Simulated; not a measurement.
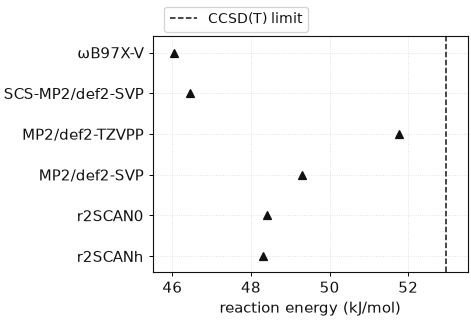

Electronic reaction energy of CH₅FSSn ([CH3][SnH]([F])[SH]) + AlHSeClF ([F][Al]([Cl])[SeH]) → CH₃AlClFSe (C[Se][Al]([F])[Cl]) + SnH₃SF ([F][SnH2][SH]) (SMILES in brackets) at several levels (functionals in def2-TZVPP unless a basis is named), isolated molecules at PBE0-D4 triple-zeta geometries, minima by their frequencies, no zero-point or thermal terms. The line is frozen-core CCSD(T) at the basis limit (MP2 extrapolated from triple and quadruple zeta, plus CCSD(T) less MP2 in a smaller set). No dispersion term is added to r2SCAN0 and r2SCANh. The distance of SCS-MP2/def2-SVP, MP2/def2-TZVPP and MP2/def2-SVP to the limit includes basis error. Core potentials past Kr.

Question: Which level comes closest to the line (CCSD(T) limit), and which misses most?

Answer: Closest MP2/def2-TZVPP (51.8 kJ/mol), against 53.0 kJ/mol; farthest ωB97X-V (46.0 kJ/mol).

Question: Give the values.

Answer:
```
           level  kJ/mol  less CCSD(T) limit
         ωB97X-V    46.0                −6.9
SCS-MP2/def2-SVP    46.4                −6.5
  MP2/def2-TZVPP    51.8                −1.2
    MP2/def2-SVP    49.3                −3.7
         r2SCAN0    48.4                −4.6
         r2SCANh    48.3                −4.7
   CCSD(T) limit    53.0                 0.0
```

Known limits of this run: no scalar relativity up to krypton; outer-core shells are correlated without core-valence functions, which makes the correlated values less sure; spin-orbit coupling is left out, and with Sn it can shift these values; one conformer of each flexible molecule.
